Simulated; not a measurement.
**Run report: C$_{4}$H$_{4}$S, geometry relaxation**

System: C$_{4}$H$_{4}$S.
Method: RKS PBE/6-31G*.

It belongs to a series of runs on one base structure; here: end point B relaxed.

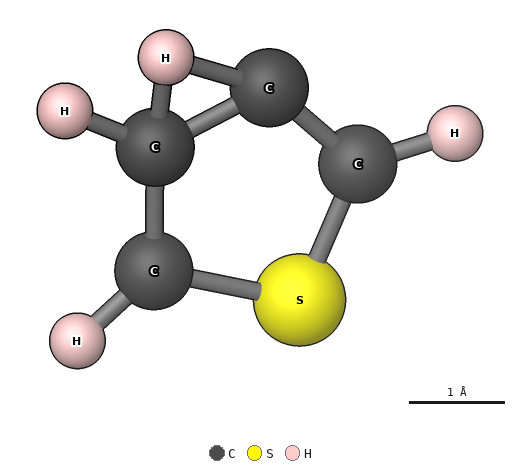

*The input geometry (ball-and-stick view, seen at a tilt).*

Bond lengths as drawn: C–C 1.36 to 1.42 Å, C–H 1.09 to 1.31 Å and C–S 1.61 to 1.68 Å.

Input file:
```yaml
crystal:
  periodic: [false, false, false]
  atoms:
    - { symbol: C, position_ang: [0.2363, 0.9351, 0.016] }
    - { symbol: C, position_ang: [0.9678, -0.2087, 0.1062] }
    - { symbol: C, position_ang: [0.1653, -1.3423, 0.0242] }
    - { symbol: S, position_ang: [-1.3901, -0.9708, -0.1536] }
    - { symbol: C, position_ang: [-1.1518, 0.6945, -0.1572] }
    - { symbol: H, position_ang: [0.5871, 2.0022, 0.0326] }
    - { symbol: H, position_ang: [1.28682, 1.0521, 0.28213] }
    - { symbol: H, position_ang: [0.565, -2.3557, 0.082] }
    - { symbol: H, position_ang: [-1.9658, 1.4212, -0.1971] }
basis:
  gaussian: { orbitals: "6-31G*" }
hamiltonian:
  xc: pbe
relax:
  f_tol: 0.02
  max_steps: 50
```

Machine: 2 threads of AMD EPYC (Zen 5), 16 GiB of memory available, shared host.

Command:
```bash
dft run input.yaml --threads 2 --pin off --max-ram 3072MiB --backend cpu --events-out ev --progress --plain --runs-dir out
```

What the program printed:
```
The last accepted step is kept in [file] (removed where the run ends without a failure and the disk answers)
Engine: dft, x86_64-unknown-linux-gnu
Functional definition: PBE
  parameter kappa = 0.804
  parameter beta = 0.06672455060314922
  exchange = pbe_x(kappa = kappa, mu = beta*pi^2/3)
  correlation = pbe_c(beta = beta)
1038 factors; their error is unknown
mean field evaluation 1: about -15019.4588 eV, gradient 6.9e1 eV
mean field evaluation 2: about -14954.0603 eV, gradient 1.6e2 eV
mean field evaluation 4: about -15030.8031 eV, gradient 1.8e1 eV
mean field evaluation 8: about -15031.6227 eV, gradient 2.2e-1 eV
mean field evaluation 16: about -15031.5458 eV, gradient 2.9e-3 eV
mean field -15031.54580164 eV, -552.3991194627 hartree, gradient 4.4e-5 eV, S^2 0.000000; 0 other end points of the search recorded, 0 dependent functions left out
the calculation of the forces begins
reference -15031.54582615 eV, -552.3991203633 hartree; 22, 22 occupied and 65, 65 virtual orbitals, 1038 factors
relax step   1: F+E_penalty+E_count = -15031.54580164 eV  Δ(F+E_penalty+E_count) = +0.000e0 eV  max|allowed force component| = 8.040e0 eV/Å  Δτ_max = 0.0000 Å  (30 SCF iters, accepted)
these checks for a lower state are left out or cut short: starts, cluster_reference, orbital_swaps, neighbouring_geometries, increment
1038 factors; their error is unknown
mean field -15032.83711600 eV, -552.4465743899 hartree, gradient 1.5e-5 eV, S^2 0.000000; 0 other end points of the search recorded, 0 dependent functions left out
the calculation of the forces begins
reference -15032.83714052 eV, -552.4465752911 hartree; 22, 22 occupied and 65, 65 virtual orbitals, 1038 factors
relax step   2: F+E_penalty+E_count = -15032.83711600 eV  Δ(F+E_penalty+E_count) = -1.291e0 eV  max|allowed force component| = 5.429e0 eV/Å  Δτ_max = 0.1319 Å  (38 SCF iters, accepted)
these checks for a lower state are left out or cut short: starts, cluster_reference, orbital_swaps, neighbouring_geometries, increment
1038 factors; their error is unknown
mean field evaluation 32: about -15034.2934 eV, gradient 3.5e-1 eV
mean field -15034.29370062 eV, -552.5001028874 hartree, gradient 1.3e-5 eV, S^2 0.000000; 0 other end points of the search recorded, 0 dependent functions left out
the calculation of the forces begins
reference -15034.29372511 eV, -552.5001037876 hartree; 22, 22 occupied and 65, 65 virtual orbitals, 1038 factors
relax step   3: F+E_penalty+E_count = -15034.29370062 eV  Δ(F+E_penalty+E_count) = -1.457e0 eV  max|allowed force component| = 3.711e0 eV/Å  Δτ_max = 0.1943 Å  (38 SCF iters, accepted)
these checks for a lower state are left out or cut short: starts, cluster_reference, orbital_swaps, neighbouring_geometries, increment
1038 factors; their error is unknown
mean field -15035.49991017 eV, -552.5444302709 hartree, gradient 8.9e-6 eV, S^2 0.000000; 0 other end points of the search recorded, 0 dependent functions left out
the calculation of the forces begins
reference -15035.49993462 eV, -552.5444311692 hartree; 22, 22 occupied and 65, 65 virtual orbitals, 1038 factors
relax step   4: F+E_penalty+E_count = -15035.49991017 eV  Δ(F+E_penalty+E_count) = -1.206e0 eV  max|allowed force component| = 3.135e0 eV/Å  Δτ_max = 0.1951 Å  (32 SCF iters, accepted)
these checks for a lower state are left out or cut short: starts, cluster_reference, orbital_swaps, neighbouring_geometries, increment
1038 factors; their error is unknown
mean field -15036.38268513 eV, -552.5768716522 hartree, gradient 2.5e-5 eV, S^2 0.000000; 0 other end points of the search recorded, 0 dependent functions left out
the calculation of the forces begins
reference -15036.38270953 eV, -552.5768725490 hartree; 22, 22 occupied and 65, 65 virtual orbitals, 1038 factors
relax step   5: F+E_penalty+E_count = -15036.38268513 eV  Δ(F+E_penalty+E_count) = -8.828e-1 eV  max|allowed force component| = 2.644e0 eV/Å  Δτ_max = 0.1956 Å  (30 SCF iters, accepted)
these checks for a lower state are left out or cut short: starts, cluster_reference, orbital_swaps, neighbouring_geometries, increment
1038 factors; their error is unknown
mean field -15037.00365688 eV, -552.5996919432 hartree, gradient 1.6e-5 eV, S^2 0.000000; 0 other end points of the search recorded, 0 dependent functions left out
the calculation of the forces begins
reference -15037.00368090 eV, -552.5996928258 hartree; 22, 22 occupied and 65, 65 virtual orbitals, 1038 factors
relax step   6: F+E_penalty+E_count = -15037.00365688 eV  Δ(F+E_penalty+E_count) = -6.210e-1 eV  max|allowed force component| = 1.636e0 eV/Å  Δτ_max = 0.1999 Å  (31 SCF iters, accepted)
these checks for a lower state are left out or cut short: starts, cluster_reference, orbital_swaps, neighbouring_geometries, increment
1038 factors; their error is unknown
mean field evaluation 64: about -15037.3625 eV, gradient 1.6e-5 eV
mean field -15037.36245419 eV, -552.6128775010 hartree, gradient 1.6e-5 eV, S^2 0.000000; 0 other end points of the search recorded, 0 dependent functions left out
the calculation of the forces begins
reference -15037.36247795 eV, -552.6128783742 hartree; 22, 22 occupied and 65, 65 virtual orbitals, 1038 factors
relax step   7: F+E_penalty+E_count = -15037.36245419 eV  Δ(F+E_penalty+E_count) = -3.588e-1 eV  max|allowed force component| = 6.751e-1 eV/Å  Δτ_max = 0.1998 Å  (31 SCF iters, accepted)
these checks for a lower state are left out or cut short: starts, cluster_reference, orbital_swaps, neighbouring_geometries, increment
1038 factors; their error is unknown
mean field -15037.43154555 eV, -552.6154165619 hartree, gradient 1.4e-5 eV, S^2 0.000000; 0 other end points of the search recorded, 0 dependent functions left out
the calculation of the forces begins
reference -15037.43156929 eV, -552.6154174341 hartree; 22, 22 occupied and 65, 65 virtual orbitals, 1038 factors
relax step   8: F+E_penalty+E_count = -15037.43154555 eV  Δ(F+E_penalty+E_count) = -6.909e-2 eV  max|allowed force component| = 1.082e-1 eV/Å  Δτ_max = 0.1120 Å  (32 SCF iters, accepted)
these checks for a lower state are left out or cut short: starts, cluster_reference, orbital_swaps, neighbouring_geometries, increment
1038 factors; their error is unknown
mean field -15037.43511457 eV, -552.6155477207 hartree, gradient 1.8e-5 eV, S^2 0.000000; 0 other end points of the search recorded, 0 dependent functions left out
the calculation of the forces begins
reference -15037.43513831 eV, -552.6155485934 hartree; 22, 22 occupied and 65, 65 virtual orbitals, 1038 factors
relax step   9: F+E_penalty+E_count = -15037.43511457 eV  Δ(F+E_penalty+E_count) = -3.569e-3 eV  max|allowed force component| = 4.008e-2 eV/Å  Δτ_max = 0.0265 Å  (31 SCF iters, accepted)
these checks for a lower state are left out or cut short: starts, cluster_reference, orbital_swaps, neighbouring_geometries, increment
1038 factors; their error is unknown
mean field -15037.43518902 eV, -552.6155504569 hartree, gradient 1.4e-5 eV, S^2 0.000000; 0 other end points of the search recorded, 0 dependent functions left out
the calculation of the forces begins
reference -15037.43521277 eV, -552.6155513295 hartree; 22, 22 occupied and 65, 65 virtual orbitals, 1038 factors
relax step  10: F+E_penalty+E_count = -15037.43518902 eV  Δ(F+E_penalty+E_count) = -7.446e-5 eV  max|allowed force component| = 2.467e-2 eV/Å  Δτ_max = 0.0019 Å  (34 SCF iters, accepted)
these checks for a lower state are left out or cut short: starts, cluster_reference, orbital_swaps, neighbouring_geometries, increment
1038 factors; their error is unknown
mean field -15037.43520877 eV, -552.6155511827 hartree, gradient 1.4e-5 eV, S^2 0.000000; 0 other end points of the search recorded, 0 dependent functions left out
the calculation of the forces begins
reference -15037.43523251 eV, -552.6155520552 hartree; 22, 22 occupied and 65, 65 virtual orbitals, 1038 factors
relax step  11: F+E_penalty+E_count = -15037.43520877 eV  Δ(F+E_penalty+E_count) = -1.975e-5 eV  max|allowed force component| = 9.846e-4 eV/Å  Δτ_max = 0.0007 Å  (34 SCF iters, accepted)
1038 factors; their error is unknown
mean field evaluation 96: about -15037.4352 eV, gradient 2.4e-4 eV
```

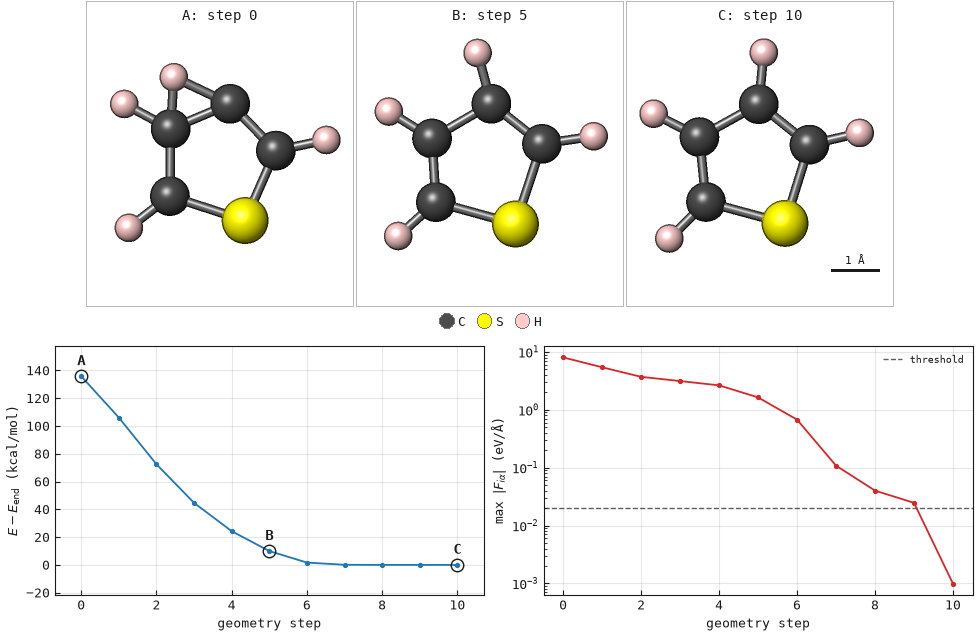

*Frames of the relaxation (ball-and-stick view, seen on its broad side) above the curves, on which the letters mark them (the first geometry is step 0 here and step 1 in the log).*

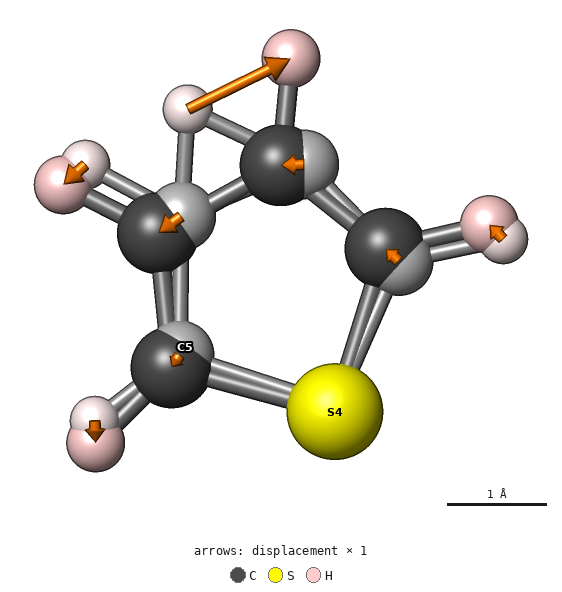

*Start (faint) and end (solid) with the displacements as orange arrows, at true length (ball-and-stick view, seen on its broad side). The two geometries are laid on each other by the best rigid fit.*

The largest move after the best rigid fit is that of H7, 1.17 Å. By element the largest moves are H 1.17 Å, C 0.29 Å, S 0.06 Å. Distances before and after: C1–H7 1.090 → 2.234 Å, C2–H7 1.312 → 1.093 Å, C3–S4 1.609 → 1.737 Å, C1–C2 1.361 → 1.430 Å. Bonds break: C1–H7 (1.09 → 2.23 Å). Among the angles that change: C1–C2–H7 48.1° → 124.1°, C3–C2–H7 158.6° → 123.2°, C2–C3–H8 122.8° → 128.7°. After 10 geometry steps the energy has fallen by 135.8 kcal/mol. Largest force component: 8 eV/Å at the start, 0.00098 eV/Å at the end. (Atoms are counted from 1 in the order of the input.)

```
mean field -15037.43520877 eV, -552.6155511827 hartree, gradient 1.4e-5 eV, S^2 0.000000; 1 other end points of the search recorded, 0 dependent functions left out
the calculation of the forces begins
reference -15037.43523251 eV, -552.6155520552 hartree; 22, 22 occupied and 65, 65 virtual orbitals, 1038 factors
Total energy: -15037.43523251 eV, -552.6155520552 hartree
Atom 0 at     0.016511     1.136786     0.003022 Å, force     0.000762    -0.000074     0.000219 eV/Å
Atom 1 at     0.910812     0.030236     0.149613 Å, force     0.000287     0.000870    -0.000001 eV/Å
Atom 2 at     0.268504    -1.186172     0.073715 Å, force     0.000327    -0.000985     0.000187 eV/Å
Atom 3 at    -1.438288    -0.987296    -0.178077 Å, force    -0.000952    -0.000628    -0.000139 eV/Å
Atom 4 at    -1.290702     0.743101    -0.181838 Å, force    -0.000746     0.000658    -0.000193 eV/Å
Atom 5 at     0.327827     2.183822     0.033128 Å, force     0.000046     0.000157    -0.000015 eV/Å
Atom 6 at     1.987841     0.129824     0.305242 Å, force    -0.000189     0.000035    -0.000067 eV/Å
Atom 7 at     0.693736    -2.186565     0.150385 Å, force     0.000040     0.000231    -0.000055 eV/Å
Atom 8 at    -2.175620     1.363864    -0.319959 Å, force     0.000424    -0.000265     0.000063 eV/Å
Dipole moment:     0.093172     0.076951     0.012474 e Å
```

Trajectory as extended XYZ (Å, eV, eV/Å), 11 frames, from step=1 to step=11:
```
9
Properties=species:S:1:pos:R:3:forces:R:3 step=1 energy=-15031.54580
C     0.2363    0.9351    0.0160   -8.0400   1.3206  -1.9482
C     0.9678   -0.2087    0.1062    3.3950  -0.1241   0.2272
C     0.1653   -1.3423    0.0242    4.5067  -0.3654   0.7750
S    -1.3901   -0.9708   -0.1536   -4.3288   0.2288  -0.6941
C    -1.1518    0.6945   -0.1572   -0.3512   1.4103   0.3494
H     0.5871    2.0022    0.0326   -0.5425   0.3324  -0.3629
H     1.2868    1.0521    0.2821    5.8206  -2.5188   1.7677
H     0.5650   -2.3557    0.0820   -0.3356  -0.1450  -0.0211
H    -1.9658    1.4212   -0.1971   -0.1242  -0.1388  -0.0930
9
Properties=species:S:1:pos:R:3:forces:R:3 step=2 energy=-15032.83712
C     0.2039    0.9363    0.0326   -5.4287   1.9193  -1.6044
C     1.0111   -0.2049    0.1078    1.1986   1.6885   0.1142
C     0.1968   -1.3300    0.0470    2.8334  -0.1329   0.3913
S    -1.4053   -0.9577   -0.1990   -2.4879  -0.3050  -0.1817
C    -1.1926    0.7195   -0.1124    0.5903   0.4721   0.0944
H     0.5473    2.0082   -0.0472   -0.3419  -0.2797  -0.0763
H     1.3798    0.9752    0.3355    3.9083  -3.1315   1.2844
H     0.5732   -2.3545    0.0733   -0.3201  -0.1047   0.0098
H    -2.0136    1.4355   -0.2024    0.0480  -0.1260  -0.0319
9
Properties=species:S:1:pos:R:3:forces:R:3 step=3 energy=-15034.29370
C     0.1463    0.9706    0.0191   -3.5560   1.0171  -1.3590
C     1.0403   -0.1581    0.0974   -1.7887   1.8651   0.0133
C     0.2390   -1.2998    0.0578    1.6113   0.0241   0.0900
S    -1.4334   -0.9564   -0.2022   -0.6306  -0.4329   0.1404
C    -1.2303    0.7430   -0.1123    1.4356  -0.7629   0.0321
H     0.4979    2.0060   -0.0779   -0.0068   0.2104   0.1529
H     1.5003    0.8323    0.3886    3.7112  -2.5392   0.9719
H     0.5824   -2.3442    0.0741   -0.2291   0.2087   0.0543
H    -2.0418    1.4342   -0.2095   -0.5469   0.4095  -0.0959
9
Properties=species:S:1:pos:R:3:forces:R:3 step=4 energy=-15035.49991
C     0.0868    1.0037   -0.0184   -0.7884   0.5639  -0.7632
C     1.0263   -0.1132    0.0854   -3.1127   1.9037   0.0153
C     0.2679   -1.2838    0.0640    0.7905   0.4521  -0.0720
S    -1.4514   -0.9792   -0.1900    0.2736  -0.2782   0.1916
C    -1.2481    0.7378   -0.1277   -0.3536  -0.1580  -0.2427
H     0.4734    2.0319   -0.0734   -0.1907   0.0345   0.1680
H     1.6464    0.7114    0.4343    3.1354  -2.1295   0.5976
H     0.5846   -2.3262    0.0780    0.0742  -0.0408   0.1267
H    -2.0854    1.4451   -0.2170    0.1717  -0.3476  -0.0212
9
Properties=species:S:1:pos:R:3:forces:R:3 step=5 energy=-15036.38269
C     0.0259    1.0503   -0.0525    1.1861  -0.2864  -0.0473
C     0.9663   -0.0557    0.0840   -1.2199   2.4151   0.6715
C     0.2778   -1.2602    0.0670    0.2329  -0.1212  -0.1742
S    -1.4643   -0.9909   -0.1802    0.5242  -0.0384   0.1577
C    -1.2771    0.7444   -0.1486    0.1365  -1.4896  -0.2157
H     0.4493    2.0447   -0.0623   -0.2129   0.6607   0.0648
H     1.8068    0.6037    0.4651    0.7637  -2.6441  -0.4174
H     0.5956   -2.3237    0.0828    0.0370   0.6918   0.1590
H    -2.0798    1.4150   -0.2200   -1.4476   0.8120  -0.1984
9
Properties=species:S:1:pos:R:3:forces:R:3 step=6 energy=-15037.00366
C     0.0099    1.0806   -0.0276    1.0890  -0.0671   0.0442
C     0.9376   -0.0242    0.1069   -0.7790   1.6177   0.4710
C     0.2846   -1.2386    0.0767   -0.1958  -0.0338  -0.2520
S    -1.4569   -0.9906   -0.1804    0.4493  -0.0244   0.1405
C    -1.2939    0.7511   -0.1621    0.0587  -1.0741  -0.1389
H     0.4163    2.0893   -0.0191   -0.2276   0.3619   0.0468
H     1.9001    0.4392    0.4002    0.3716  -1.6361  -0.2918
H     0.6317   -2.2850    0.1082    0.0422   0.4855   0.1096
H    -2.1288    1.4058   -0.2675   -0.8084   0.3703  -0.1294
9
Properties=species:S:1:pos:R:3:forces:R:3 step=7 energy=-15037.36245
C     0.0147    1.1175   -0.0073    0.3616  -0.0750   0.0056
C     0.9215    0.0104    0.1292   -0.2781   0.6751   0.1932
C     0.2793   -1.2066    0.0675   -0.1795  -0.0519  -0.0587
S    -1.4410   -0.9838   -0.1775    0.1513  -0.0540   0.0182
C    -1.2934    0.7509   -0.1780    0.0766  -0.4532  -0.0079
H     0.3739    2.1454    0.0220   -0.1051   0.1951   0.0057
H     1.9670    0.2609    0.3399    0.0883  -0.6589  -0.1250
H     0.6528   -2.2338    0.1418    0.0882   0.2549   0.0145
H    -2.1742    1.3668   -0.3025   -0.2034   0.1679  -0.0456
9
Properties=species:S:1:pos:R:3:forces:R:3 step=8 energy=-15037.43155
C     0.0162    1.1352    0.0029   -0.0183  -0.0362  -0.0011
C     0.9095    0.0300    0.1489   -0.0373  -0.0089  -0.0043
C     0.2686   -1.1885    0.0725    0.0267   0.0832   0.0106
S    -1.4360   -0.9853   -0.1774   -0.0624  -0.0499  -0.0109
C    -1.2928    0.7435   -0.1813    0.0875   0.0039   0.0086
H     0.3508    2.1735    0.0362   -0.0865   0.0806  -0.0131
H     1.9823    0.1555    0.3050    0.0602  -0.1082   0.0069
H     0.6835   -2.1917    0.1494    0.0555  -0.0274   0.0061
H    -2.1816    1.3554   -0.3209   -0.0255   0.0629  -0.0029
9
Properties=species:S:1:pos:R:3:forces:R:3 step=9 energy=-15037.43512
C     0.0161    1.1373    0.0031    0.0253  -0.0323   0.0016
C     0.9114    0.0296    0.1494   -0.0358   0.0309  -0.0016
C     0.2693   -1.1870    0.0741   -0.0307   0.0401  -0.0081
S    -1.4382   -0.9868   -0.1783    0.0089  -0.0022   0.0031
C    -1.2913    0.7444   -0.1820    0.0315  -0.0398   0.0054
H     0.3280    2.1842    0.0334    0.0013   0.0005   0.0001
H     1.9884    0.1298    0.3050    0.0008   0.0010   0.0003
H     0.6937   -2.1874    0.1507    0.0050  -0.0100   0.0004
H    -2.1768    1.3636   -0.3202   -0.0063   0.0119  -0.0011
9
Properties=species:S:1:pos:R:3:forces:R:3 step=10 energy=-15037.43519
C     0.0167    1.1368    0.0029   -0.0065   0.0086   0.0010
C     0.9106    0.0304    0.1498    0.0172  -0.0062  -0.0003
C     0.2684   -1.1859    0.0736   -0.0008  -0.0239   0.0024
S    -1.4388   -0.9878   -0.1779    0.0142   0.0131   0.0003
C    -1.2903    0.7428   -0.1817   -0.0247   0.0075  -0.0039
H     0.3281    2.1839    0.0329   -0.0018  -0.0021   0.0000
H     1.9877    0.1301    0.3056   -0.0027  -0.0019  -0.0009
H     0.6937   -2.1865    0.1500   -0.0019   0.0094   0.0003
H    -2.1754    1.3638   -0.3199    0.0070  -0.0044   0.0011
9
Properties=species:S:1:pos:R:3:forces:R:3 step=11 energy=-15037.43521
C     0.0165    1.1368    0.0030    0.0008  -0.0001   0.0002
C     0.9108    0.0302    0.1496    0.0003   0.0009   0.0000
C     0.2685   -1.1862    0.0737    0.0003  -0.0010   0.0002
S    -1.4383   -0.9873   -0.1781   -0.0010  -0.0006  -0.0001
C    -1.2907    0.7431   -0.1818   -0.0007   0.0007  -0.0002
H     0.3278    2.1838    0.0331    0.0000   0.0002   0.0000
H     1.9878    0.1298    0.3052   -0.0002   0.0000  -0.0001
H     0.6937   -2.1866    0.1504    0.0000   0.0002  -0.0001
H    -2.1756    1.3639   -0.3200    0.0004  -0.0003   0.0001
```

Key numbers:

- outcome: converged
- total energy: −15037.4352 eV
- mean-field energy: −15037.4352 eV
- largest force (length of the vector) at the end: 0.001 eV/Å
- wall time: 6.2 s (CPU time 12 s)
- peak memory: 0.18 GiB
